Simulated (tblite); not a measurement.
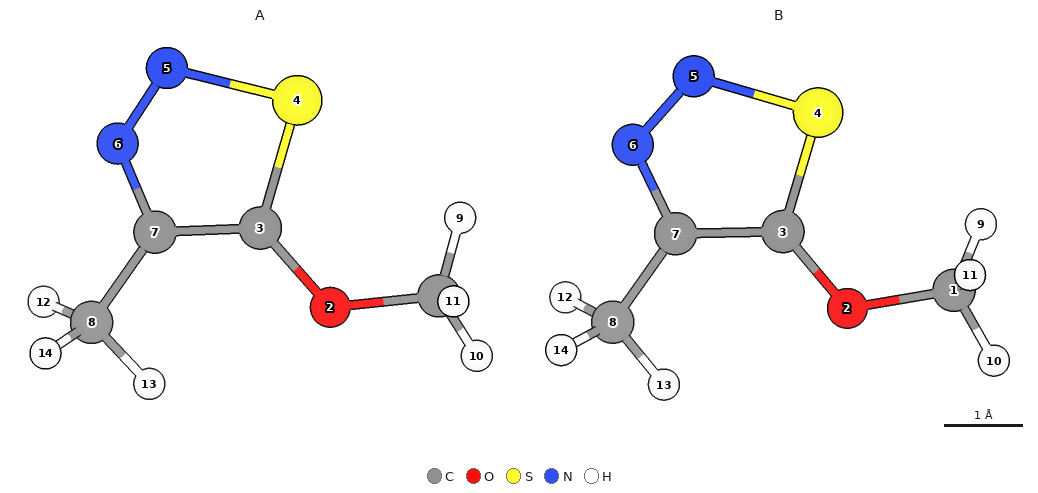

Two geometries of C$_{4}$H$_{6}$N$_{2}$OS, drawn at one scale. One is the start of a relaxation, the other its converged end. Style: ball-and-stick. Shown at a tilt.

Theory: GFN2-xTB geometry optimisation, gas phase (tblite). 

Which one is relaxed?

Answer. Structure B is the relaxed one. Over 68 geometry steps the energy falls by 0.573 eV. H11 moves most after the best rigid fit: 0.34 Å. By element the largest moves are H 0.34 Å, S 0.17 Å, N 0.16 Å, C 0.09 Å, O 0.04 Å. Some distances before and after: C3–S4 1.817 → 1.725 Å, O2–C3 1.396 → 1.334 Å, S4–N5 1.731 → 1.672 Å, N6–C7 1.292 → 1.338 Å. Among the angles between lasting bonds that change: N5–N6–C7 126.9° → 116.6°, C1–O2–C3 122.3° → 116.6°, S4–N5–N6 107.7° → 113.1°.
